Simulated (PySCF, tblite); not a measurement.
# C3H7F3O3S2, a complex of two parts: infrared bands, interaction energy, NMR shifts and electronic excitations, part 2 of 3

tblite 0.8.0 and PySCF 2.14.0. Atoms count from 0, parts from 1.

### 4 Counterpoise and decomposition: PBE0-D3(BJ)/def2-SVP

The job: settings as JSON, then the geometry in Å.

```
{"job": {"kind": "inter", "xc": "PBE0", "basis": "def2-SVP", "disp": "d3bj", "pairs": false}, "charge": 0, "multiplicity": 1, "parts": [{"atoms": "0-8", "charge": 0, "multiplicity": 1}, {"atoms": "9-17", "charge": 0, "multiplicity": 1}]}
O      1.955615    -0.257535    -0.124074
S      0.834550     0.687694    -0.622767
O      0.749711     0.639582    -2.047472
O      0.874466     1.953520     0.014259
C     -0.607281    -0.268034     0.052862
F     -1.747890     0.336054    -0.250147
F     -0.605558    -1.480218    -0.488448
F     -0.516245    -0.384182     1.367504
H      2.719727    -0.413799    -0.789291
C      3.023663    -0.988205    -3.526575
S      4.056011    -0.411328    -2.144122
C      3.929135     1.381978    -2.415890
H      2.978917    -2.070205    -3.461454
H      2.032338    -0.553777    -3.433580
H      3.492193    -0.691845    -4.460225
H      4.445463     1.868975    -1.595311
H      4.409426     1.630914    -3.357644
H      2.881087     1.667189    -2.426401
```

Level: PBE0-D3(BJ)/def2-SVP interaction energy, counterpoise and uncorrected, gas phase.

Standard output:

```text
part 1, own basis, geometry of the cluster
coarse grid: 9848 points
cycle   1  E = -960.1986374175  dE =  2.349e+00  |g| = 1.526e+00  |ddm| = 3.694e+00
cycle   2  E = -959.0677385244  dE =  1.131e+00  |g| = 2.934e+00  |ddm| = 3.491e+00
cycle   3  E = -960.6170704478  dE = -1.549e+00  |g| = 2.858e-01  |ddm| = 2.523e+00
cycle   4  E = -960.6274175990  dE = -1.035e-02  |g| = 1.703e-01  |ddm| = 3.482e-01
cycle   5  E = -960.6325763855  dE = -5.159e-03  |g| = 2.562e-02  |ddm| = 1.360e-01
cycle   6  E = -960.6326994784  dE = -1.231e-04  |g| = 8.999e-03  |ddm| = 2.871e-02
cycle   7  E = -960.6327125931  dE = -1.311e-05  |g| = 3.532e-03  |ddm| = 9.574e-03
cycle   8  E = -960.6327149427  dE = -2.350e-06  |g| = 4.827e-04  |ddm| = 3.106e-03
final grid: 96768 points
cycle   9  E = -960.7564993280  dE = -2.755e-05  |g| = 8.206e-03  |ddm| = 2.327e-02
cycle  10  E = -960.7564888155  dE =  1.051e-05  |g| = 1.121e-02  |ddm| = 1.601e-02
cycle  11  E = -960.7565123139  dE = -2.350e-05  |g| = 1.532e-03  |ddm| = 9.306e-03
cycle  12  E = -960.7565127602  dE = -4.463e-07  |g| = 3.282e-04  |ddm| = 1.575e-03
cycle  13  E = -960.7565127772  dE = -1.705e-08  |g| = 1.327e-04  |ddm| = 3.471e-04
cycle  14  E = -960.7565127804  dE = -3.227e-09  |g| = 3.015e-05  |ddm| = 1.221e-04
cycle  15  E = -960.7565127806  dE = -1.319e-10  |g| = 1.437e-05  |ddm| = 3.433e-05
converged SCF energy = -960.7565127806

part 2, own basis, geometry of the cluster
coarse grid: 7520 points
cycle   1  E = -477.5224395661  dE =  1.778e-02  |g| = 2.072e-01  |ddm| = 2.792e+00
cycle   2  E = -477.5279888411  dE = -5.549e-03  |g| = 1.749e-01  |ddm| = 5.631e-01
cycle   3  E = -477.5360415401  dE = -8.053e-03  |g| = 2.667e-02  |ddm| = 2.073e-01
cycle   4  E = -477.5362113828  dE = -1.698e-04  |g| = 1.045e-02  |ddm| = 4.404e-02
cycle   5  E = -477.5362424048  dE = -3.102e-05  |g| = 1.778e-03  |ddm| = 1.636e-02
cycle   6  E = -477.5362432408  dE = -8.360e-07  |g| = 2.598e-04  |ddm| = 2.196e-03
final grid: 66400 points
cycle   7  E = -477.5840511488  dE = -1.108e-05  |g| = 7.430e-03  |ddm| = 1.975e-02
cycle   8  E = -477.5840435029  dE =  7.646e-06  |g| = 9.152e-03  |ddm| = 1.489e-02
cycle   9  E = -477.5840655317  dE = -2.203e-05  |g| = 2.915e-04  |ddm| = 8.595e-03
cycle  10  E = -477.5840655588  dE = -2.708e-08  |g| = 3.537e-05  |ddm| = 4.594e-04
cycle  11  E = -477.5840655591  dE = -3.461e-10  |g| = 9.641e-06  |ddm| = 5.570e-05
converged SCF energy = -477.5840655591

part 1, own basis, relaxed alone
coarse grid: 9848 points
cycle   1  E = -960.2053181006  dE =  2.360e+00  |g| = 1.526e+00  |ddm| = 3.726e+00
cycle   2  E = -959.0848442480  dE =  1.120e+00  |g| = 2.927e+00  |ddm| = 3.470e+00
cycle   3  E = -960.6261909712  dE = -1.541e+00  |g| = 2.448e-01  |ddm| = 2.485e+00
cycle   4  E = -960.6325189278  dE = -6.328e-03  |g| = 1.662e-01  |ddm| = 3.182e-01
cycle   5  E = -960.6374576163  dE = -4.939e-03  |g| = 2.419e-02  |ddm| = 1.350e-01
cycle   6  E = -960.6375704426  dE = -1.128e-04  |g| = 7.224e-03  |ddm| = 2.656e-02
cycle   7  E = -960.6375780946  dE = -7.652e-06  |g| = 3.369e-03  |ddm| = 7.943e-03
cycle   8  E = -960.6375802112  dE = -2.117e-06  |g| = 5.591e-04  |ddm| = 2.952e-03
final grid: 96768 points
cycle   9  E = -960.7634551899  dE = -2.872e-05  |g| = 8.283e-03  |ddm| = 2.350e-02
cycle  10  E = -960.7634427173  dE =  1.247e-05  |g| = 1.173e-02  |ddm| = 1.585e-02
cycle  11  E = -960.7634680211  dE = -2.530e-05  |g| = 1.419e-03  |ddm| = 9.522e-03
cycle  12  E = -960.7634684033  dE = -3.822e-07  |g| = 3.474e-04  |ddm| = 1.537e-03
cycle  13  E = -960.7634684229  dE = -1.961e-08  |g| = 1.265e-04  |ddm| = 3.530e-04
cycle  14  E = -960.7634684258  dE = -2.920e-09  |g| = 3.298e-05  |ddm| = 1.205e-04
cycle  15  E = -960.7634684260  dE = -1.785e-10  |g| = 1.391e-05  |ddm| = 3.573e-05
converged SCF energy = -960.7634684260

part 2, own basis, relaxed alone
coarse grid: 7520 points
cycle   1  E = -477.5232831615  dE =  2.517e-02  |g| = 2.080e-01  |ddm| = 2.795e+00
cycle   2  E = -477.5286092248  dE = -5.326e-03  |g| = 1.777e-01  |ddm| = 5.605e-01
cycle   3  E = -477.5369007785  dE = -8.292e-03  |g| = 2.713e-02  |ddm| = 2.070e-01
cycle   4  E = -477.5370783475  dE = -1.776e-04  |g| = 1.035e-02  |ddm| = 4.510e-02
cycle   5  E = -477.5371088464  dE = -3.050e-05  |g| = 1.773e-03  |ddm| = 1.644e-02
cycle   6  E = -477.5371096768  dE = -8.305e-07  |g| = 2.563e-04  |ddm| = 2.192e-03
final grid: 66400 points
cycle   7  E = -477.5844558293  dE = -1.091e-05  |g| = 7.443e-03  |ddm| = 2.041e-02
cycle   8  E = -477.5844480811  dE =  7.748e-06  |g| = 9.153e-03  |ddm| = 1.483e-02
cycle   9  E = -477.5844701190  dE = -2.204e-05  |g| = 2.773e-04  |ddm| = 8.641e-03
cycle  10  E = -477.5844701437  dE = -2.467e-08  |g| = 3.212e-05  |ddm| = 4.324e-04
cycle  11  E = -477.5844701440  dE = -2.792e-10  |g| = 7.184e-06  |ddm| = 4.614e-05
converged SCF energy = -477.5844701440

cluster
final grid: 163160 points
cycle   1  E = -1438.3673015035  dE = -3.699e-02  |g| = 9.242e-02  |ddm| = 1.002e+00
cycle   2  E = -1438.3685543384  dE = -1.253e-03  |g| = 7.213e-02  |ddm| = 2.639e-01
cycle   3  E = -1438.3700923917  dE = -1.538e-03  |g| = 1.242e-02  |ddm| = 1.184e-01
cycle   4  E = -1438.3701168303  dE = -2.444e-05  |g| = 7.931e-03  |ddm| = 1.731e-02
cycle   5  E = -1438.3701287405  dE = -1.191e-05  |g| = 2.493e-03  |ddm| = 9.062e-03
cycle   6  E = -1438.3701300471  dE = -1.307e-06  |g| = 4.528e-04  |ddm| = 2.523e-03
cycle   7  E = -1438.3701300916  dE = -4.449e-08  |g| = 1.597e-04  |ddm| = 5.293e-04
cycle   8  E = -1438.3701300962  dE = -4.566e-09  |g| = 5.424e-05  |ddm| = 1.752e-04
cycle   9  E = -1438.3701300967  dE = -5.443e-10  |g| = 1.555e-05  |ddm| = 5.938e-05
converged SCF energy = -1438.3701300967

part 1 in the basis of the cluster
final grid: 163160 points
cycle   1  E = -960.7617678958  dE = -5.253e-03  |g| = 1.505e-02  |ddm| = 4.859e-01
cycle   2  E = -960.7617713086  dE = -3.413e-06  |g| = 1.885e-02  |ddm| = 3.975e-02
cycle   3  E = -960.7618340736  dE = -6.277e-05  |g| = 5.168e-03  |ddm| = 1.894e-02
cycle   4  E = -960.7618387255  dE = -4.652e-06  |g| = 1.781e-03  |ddm| = 5.322e-03
cycle   5  E = -960.7618392726  dE = -5.471e-07  |g| = 5.573e-04  |ddm| = 1.723e-03
cycle   6  E = -960.7618393300  dE = -5.735e-08  |g| = 1.105e-04  |ddm| = 5.297e-04
cycle   7  E = -960.7618393320  dE = -1.990e-09  |g| = 3.518e-05  |ddm| = 1.102e-04
cycle   8  E = -960.7618393322  dE = -2.176e-10  |g| = 9.554e-06  |ddm| = 3.231e-05
converged SCF energy = -960.7618393322

part 2 in the basis of the cluster
final grid: 163160 points
cycle   1  E = -477.5865452145  dE = -2.477e-03  |g| = 7.787e-03  |ddm| = 2.903e-01
cycle   2  E = -477.5865758153  dE = -3.060e-05  |g| = 4.514e-03  |ddm| = 3.599e-02
cycle   3  E = -477.5865818192  dE = -6.004e-06  |g| = 1.598e-03  |ddm| = 9.410e-03
cycle   4  E = -477.5865825455  dE = -7.263e-07  |g| = 5.594e-04  |ddm| = 3.076e-03
cycle   5  E = -477.5865826299  dE = -8.439e-08  |g| = 5.495e-05  |ddm| = 6.101e-04
cycle   6  E = -477.5865826308  dE = -9.053e-10  |g| = 1.494e-05  |ddm| = 1.027e-04
converged SCF energy = -477.5865826308

Interaction energy (kcal/mol)
  counterpoise      -16.972
  uncorrected       -21.891
  dispersion part    -3.350
  deformation         4.652
  binding           -12.321

Decomposition of the uncorrected value (kcal/mol)
  electrostatic     -21.690
  Pauli              28.133
  orbital           -24.984
  dispersion         -3.350

Charge of each part in the cluster: -0.079 0.079
```

Wall time 90 s (1 thread of Arm Neoverse V2, shared host); peak memory 0.59 GiB.

Contacts at this geometry (a selection, picked against the atoms' radii; other short pairs can be missing):

| atoms | distance (Å) | kind (by distance and angle) | angle (°) |
| --- | --- | --- | --- |
| H8···S10 | 1.90 | hydrogen bond | 170 |
| H13···O2 | 2.23 | weak hydrogen bond | 142 |
| H17···O2 | 2.40 | weak hydrogen bond | 138 |

The decomposition goes in steps from the parts' own densities: electrostatics between them unchanged, then the rise on making their orbitals orthogonal (called Pauli here; it holds the exchange-correlation between the parts too, so it can be small or negative at long range), then orbital relaxation, then the dispersion term. Charges of the parts share the cluster's density out in proportion to the parts' own densities.

The SCF energies in the log hold no dispersion term; the tabulated energies do.

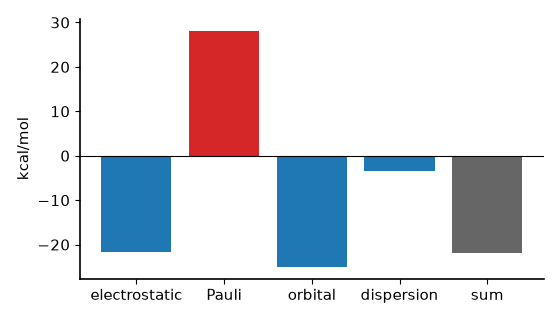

The terms of the uncorrected interaction energy.

The parts:

| part | SMILES | deformation (kcal/mol) | HOMO alone (eV) | charge in the cluster (e) |
| --- | --- | --- | --- | --- |
| 1 | O=S(=O)(O)C(F)(F)F | 4.39 | -9.74 | -0.079 |
| 2 | CSC | 0.26 | -6.09 | 0.079 |

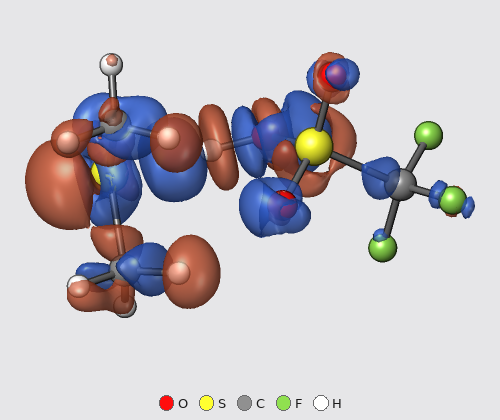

Density of the cluster less that of its parts, at ±0.01 e/Å³ (gain blue, loss red).

### 5 Nuclear shieldings: PBE0/pcSseg-1

Same as in step 4 but for these lines:

```diff
@@ -1,2 +1,2 @@
-{"job": {"kind": "inter", "xc": "PBE0", "basis": "def2-SVP", "disp": "d3bj", "pairs": false}, "charge": 0, "multiplicity": 1, "parts": [{"atoms": "0-8", "charge": 0, "multiplicity": 1}, {"atoms": "9-17", "charge": 0, "multiplicity": 1}]}
+{"job": {"kind": "nmr", "xc": "PBE0", "basis": "pcSseg-1"}, "charge": 0, "multiplicity": 1, "parts": [{"atoms": "0-8", "charge": 0, "multiplicity": 1}, {"atoms": "9-17", "charge": 0, "multiplicity": 1}]}
 O      1.955615    -0.257535    -0.124074
```

Level: GIAO PBE0/pcSseg-1 NMR shielding, non-relativistic, gas phase.

Standard output:

```text
coarse grid: 17368 points
cycle   1  E = -1438.4972457476  dE =  2.504e+00  |g| = 1.525e+00  |ddm| = 4.024e+00
cycle   2  E = -1437.5301058508  dE =  9.671e-01  |g| = 2.826e+00  |ddm| = 2.736e+00
cycle   3  E = -1438.8924633395  dE = -1.362e+00  |g| = 2.533e-01  |ddm| = 1.954e+00
cycle   4  E = -1438.8992894044  dE = -6.826e-03  |g| = 1.726e-01  |ddm| = 2.872e-01
cycle   5  E = -1438.9042493672  dE = -4.960e-03  |g| = 2.885e-02  |ddm| = 1.198e-01
cycle   6  E = -1438.9044067538  dE = -1.574e-04  |g| = 8.352e-03  |ddm| = 2.864e-02
cycle   7  E = -1438.9044176126  dE = -1.086e-05  |g| = 3.724e-03  |ddm| = 7.739e-03
cycle   8  E = -1438.9044199752  dE = -2.363e-06  |g| = 7.454e-04  |ddm| = 2.806e-03
final grid: 163160 points
cycle   9  E = -1439.0227153358  dE = -5.929e-05  |g| = 1.225e-02  |ddm| = 3.132e-02
cycle  10  E = -1439.0226910200  dE =  2.432e-05  |g| = 1.653e-02  |ddm| = 1.995e-02
cycle  11  E = -1439.0227454230  dE = -5.440e-05  |g| = 2.088e-03  |ddm| = 1.193e-02
cycle  12  E = -1439.0227461758  dE = -7.528e-07  |g| = 4.692e-04  |ddm| = 1.708e-03
cycle  13  E = -1439.0227462113  dE = -3.546e-08  |g| = 2.047e-04  |ddm| = 4.608e-04
cycle  14  E = -1439.0227462184  dE = -7.086e-09  |g| = 5.537e-05  |ddm| = 1.625e-04
cycle  15  E = -1439.0227462190  dE = -6.125e-10  |g| = 1.351e-05  |ddm| = 5.186e-05
converged SCF energy = -1439.0227462190

GIAO shielding tensors (ppm)
atom      isotropic    diamagn.    paramagn.     s11        s22        s33       span
  0 O      125.939     400.570    -274.631     69.473     84.728    223.615    154.143
  1 S      209.211    1051.404    -842.193     63.649    163.229    400.757    337.108
  2 O      126.677     398.322    -271.645     92.709    115.773    171.550     78.841
  3 O      117.078     398.679    -281.601     92.766    111.954    146.514     53.748
  4 C       57.822     244.908    -187.085     49.806     61.552     62.109     12.303
  5 F      264.850     472.686    -207.837    200.505    244.891    349.153    148.648
  6 F      259.852     474.199    -214.347    196.651    235.833    347.073    150.422
  7 F      260.594     474.147    -213.553    197.430    239.179    345.172    147.742
  8 H       17.299      21.903      -4.604      2.799      8.059     41.039     38.240
  9 C      166.164     251.611     -85.447    149.001    160.765    188.725     39.724
 10 S      593.597    1058.952    -465.355    470.947    566.783    743.061    272.114
 11 C      165.717     251.393     -85.676    149.287    160.149    187.715     38.428
 12 H       29.892      29.933      -0.041     25.537     25.906     38.233     12.696
 13 H       28.349      31.287      -2.938     21.289     28.895     34.862     13.573
 14 H       29.722      26.724       2.998     24.473     27.048     37.644     13.171
 15 H       29.749      28.674       1.075     25.370     26.026     37.852     12.482
 16 H       29.546      26.052       3.494     24.131     26.938     37.570     13.439
 17 H       28.745      29.564      -0.819     22.130     29.159     34.947     12.817

== part 1 alone, relaxed ==
coarse grid: 9848 points
cycle   1  E = -960.7627884156  dE =  2.393e+00  |g| = 1.514e+00  |ddm| = 3.128e+00
cycle   2  E = -959.7217611794  dE =  1.041e+00  |g| = 2.892e+00  |ddm| = 2.755e+00
cycle   3  E = -961.1547443591  dE = -1.433e+00  |g| = 2.393e-01  |ddm| = 1.974e+00
cycle   4  E = -961.1601324231  dE = -5.388e-03  |g| = 1.685e-01  |ddm| = 2.498e-01
cycle   5  E = -961.1648249658  dE = -4.693e-03  |g| = 2.329e-02  |ddm| = 1.072e-01
cycle   6  E = -961.1649241657  dE = -9.920e-05  |g| = 7.323e-03  |ddm| = 2.104e-02
cycle   7  E = -961.1649312500  dE = -7.084e-06  |g| = 3.516e-03  |ddm| = 6.346e-03
cycle   8  E = -961.1649334075  dE = -2.158e-06  |g| = 5.922e-04  |ddm| = 2.471e-03
final grid: 96768 points
cycle   9  E = -961.2636450390  dE = -3.725e-05  |g| = 9.241e-03  |ddm| = 1.861e-02
cycle  10  E = -961.2636285128  dE =  1.653e-05  |g| = 1.341e-02  |ddm| = 1.427e-02
cycle  11  E = -961.2636592328  dE = -3.072e-05  |g| = 1.604e-03  |ddm| = 8.788e-03
cycle  12  E = -961.2636596697  dE = -4.369e-07  |g| = 4.103e-04  |ddm| = 1.415e-03
cycle  13  E = -961.2636596946  dE = -2.496e-08  |g| = 1.619e-04  |ddm| = 3.330e-04
cycle  14  E = -961.2636596991  dE = -4.473e-09  |g| = 3.925e-05  |ddm| = 1.243e-04
cycle  15  E = -961.2636596994  dE = -2.344e-10  |g| = 1.610e-05  |ddm| = 3.327e-05
converged SCF energy = -961.2636596994

GIAO shielding tensors (ppm)
atom      isotropic    diamagn.    paramagn.     s11        s22        s33       span
  0 O      149.096     393.759    -244.662     72.777     87.278    287.235    214.458
  1 S      210.252    1050.544    -840.292     56.256    149.004    425.496    369.240
  2 O      126.213     396.480    -270.267     93.660    131.655    153.325     59.665
  3 O      119.570     398.645    -279.075     76.867    117.706    164.137     87.270
  4 C       57.575     246.542    -188.966     49.032     61.216     62.478     13.446
  5 F      264.026     470.908    -206.882    202.909    243.402    345.768    142.859
  6 F      260.193     472.179    -211.986    198.652    236.984    344.943    146.291
  7 F      259.483     473.854    -214.371    195.355    232.645    350.450    155.095
  8 H       26.400      30.959      -4.559     20.921     21.759     36.520     15.599

== part 2 alone, relaxed ==
coarse grid: 7520 points
cycle   1  E = -477.7039088618  dE =  4.542e-02  |g| = 2.282e-01  |ddm| = 2.490e+00
cycle   2  E = -477.7086422812  dE = -4.733e-03  |g| = 2.043e-01  |ddm| = 4.779e-01
cycle   3  E = -477.7193032510  dE = -1.066e-02  |g| = 2.946e-02  |ddm| = 1.867e-01
cycle   4  E = -477.7195045540  dE = -2.013e-04  |g| = 1.186e-02  |ddm| = 4.219e-02
cycle   5  E = -477.7195392286  dE = -3.467e-05  |g| = 2.136e-03  |ddm| = 1.564e-02
cycle   6  E = -477.7195401444  dE = -9.158e-07  |g| = 4.483e-04  |ddm| = 2.355e-03
final grid: 66400 points
cycle   7  E = -477.7399368906  dE = -1.219e-05  |g| = 7.438e-03  |ddm| = 1.677e-02
cycle   8  E = -477.7399292151  dE =  7.675e-06  |g| = 9.241e-03  |ddm| = 1.198e-02
cycle   9  E = -477.7399502537  dE = -2.104e-05  |g| = 2.684e-04  |ddm| = 7.160e-03
cycle  10  E = -477.7399502765  dE = -2.282e-08  |g| = 4.357e-05  |ddm| = 4.349e-04
cycle  11  E = -477.7399502769  dE = -4.370e-10  |g| = 1.524e-05  |ddm| = 7.111e-05
converged SCF energy = -477.7399502769

GIAO shielding tensors (ppm)
atom      isotropic    diamagn.    paramagn.     s11        s22        s33       span
  0 C      163.820     250.604     -86.784    147.402    158.521    185.537     38.135
  1 S      590.800    1055.832    -465.033    465.834    519.506    787.059    321.226
  2 C      163.850     250.603     -86.754    147.442    158.556    185.552     38.111
  3 H       29.766      29.351       0.415     24.928     26.659     37.712     12.784
  4 H       29.702      30.510      -0.808     24.730     27.622     36.753     12.023
  5 H       29.702      30.507      -0.805     24.731     27.620     36.753     12.022
  6 H       29.769      29.353       0.416     24.930     26.661     37.715     12.786
  7 H       29.704      30.510      -0.806     24.732     27.623     36.757     12.025
  8 H       29.703      30.510      -0.807     24.729     27.622     36.757     12.028
```

Wall time 95 s (1 thread of Arm Neoverse V2, shared host); peak memory 1 GiB.

The references, computed at this level on geometries of the same kind, shield at (ppm): 1H TMS 31.72, 13C TMS 186.9, 19F CFCl3 170.9, 17O H2O 336.1, 33S CS2 504. Their shielding less the atom's gives the shift. The references are single molecules in the gas phase, so shifts against H2O, NH3, PH3, H3PO4 or CFCl3 are not on the usual liquid scales and can be off by tens of ppm.

| atoms | environment | σ (ppm) | δ (ppm) |
| --- | --- | --- | --- |
| C4 | carbon bonded to 3 F, S | 57.8 | 129.1 |
| C11 | carbon bonded to S, 3 H | 165.7 | 21.2 |
| C9 | carbon bonded to S, 3 H | 166.2 | 20.8 |
| H8 | hydrogen on an oxygen bonded to S | 17.30 | 14.42 |
| H13 | hydrogen on a carbon bonded to S | 28.35 | 3.37 |
| H17 | hydrogen on a carbon bonded to S | 28.75 | 2.97 |
| H16 | hydrogen on a carbon bonded to S | 29.55 | 2.17 |
| H14 | hydrogen on a carbon bonded to S | 29.72 | 2.00 |
| H15 | hydrogen on a carbon bonded to S | 29.75 | 1.97 |
| H12 | hydrogen on a carbon bonded to S | 29.89 | 1.82 |
| O3 | oxygen bonded to S | 117.1 | 219.0 |
| O0 | oxygen bonded to S, H | 125.9 | 210.1 |
| O2 | oxygen bonded to S | 126.7 | 209.4 |
| S1 | sulfur bonded to C, 3 O | 209 | 295 |
| S10 | sulfur bonded to 2 C | 594 | -90 |
| F6 | fluorine bonded to C | 259.9 | -88.9 |
| F7 | fluorine bonded to C | 260.6 | -89.6 |
| F5 | fluorine bonded to C | 264.8 | -93.9 |

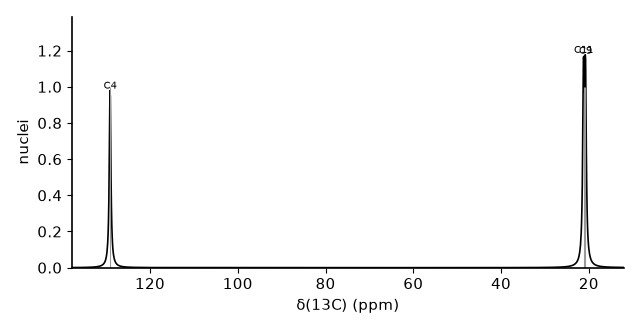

13C lines at the computed shifts, without couplings. Lines are broadened to a width of 0.43 ppm (Lorentzian).

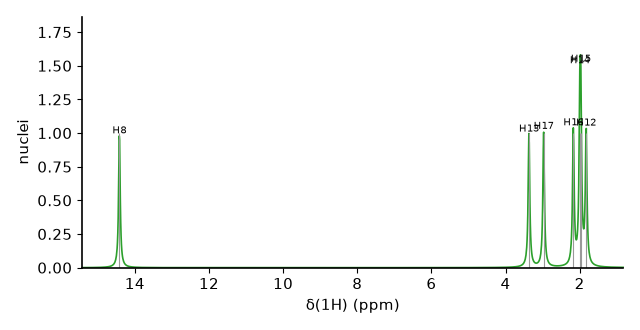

1H lines at the computed shifts, without couplings. Lines are broadened to a width of 0.05 ppm (Lorentzian).

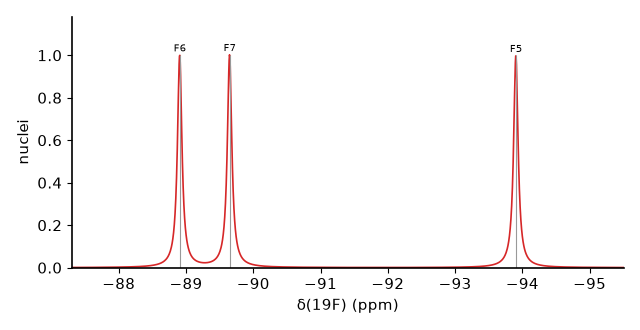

19F lines at the computed shifts, without couplings. Lines are broadened to a width of 0.08 ppm (Lorentzian).

The run also stored atomic charges by several schemes (e):

| atoms | Mulliken | IAO | Hirshfeld | ESP fit |
| --- | --- | --- | --- | --- |
| O0 | -0.48 | -0.75 | -0.22 | -0.58 |
| S1 | 1.16 | 2.15 | 0.52 | 0.93 |
| O2 | -0.54 | -0.88 | -0.28 | -0.49 |
| O3 | -0.48 | -0.85 | -0.30 | -0.45 |
| C4 | 0.67 | 0.61 | 0.24 | 0.42 |
| F5 | -0.24 | -0.25 | -0.07 | -0.14 |
| F6 | -0.24 | -0.26 | -0.08 | -0.14 |
| F7 | -0.23 | -0.25 | -0.07 | -0.12 |
| C9 | -0.38 | -0.51 | -0.11 | -0.44 |
| S10 | -0.14 | 0.18 | 0.10 | -0.14 |
| C11 | -0.39 | -0.51 | -0.11 | -0.39 |

ESP fit charges:

O0 -0.58; S1 0.93; O2 -0.49; O3 -0.45; C4 0.42; F5 -0.14; F6 -0.14; F7 -0.12; H8 0.45; C9 -0.44; S10 -0.14; C11 -0.39; H12 0.19; H13 0.17; H14 0.19; H15 0.19; H16 0.17; H17 0.17

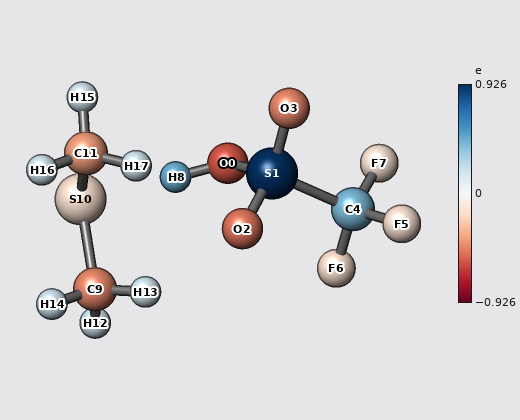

ESP fit charges, as colours on the atoms.

Mayer bond orders: O0–S1 1.08, S1–O2 1.71, S1–O3 1.83, S1–C4 0.77, C4–F5 1.03, C4–F6 1.01, C4–F7 1.03, C9–S10 0.96, S10–C11 0.97.

What binding changes (parts relaxed alone, same level, their own basis):

| atom | σ alone (ppm) | σ in the cluster | shift on binding (ppm) |
| --- | --- | --- | --- |
| O0 | 149.10 | 125.94 | +23.16 |
| S10 | 590.80 | 593.60 | -2.80 |
| O3 | 119.57 | 117.08 | +2.49 |
| C9 | 163.82 | 166.16 | -2.34 |
| C11 | 163.85 | 165.72 | -1.87 |
| H8 | 26.40 | 17.30 | +9.10 |
| H13 | 29.70 | 28.35 | +1.35 |
| H17 | 29.70 | 28.75 | +0.96 |
| H16 | 29.70 | 29.55 | +0.16 |

(Continued in part 3 of 3.)
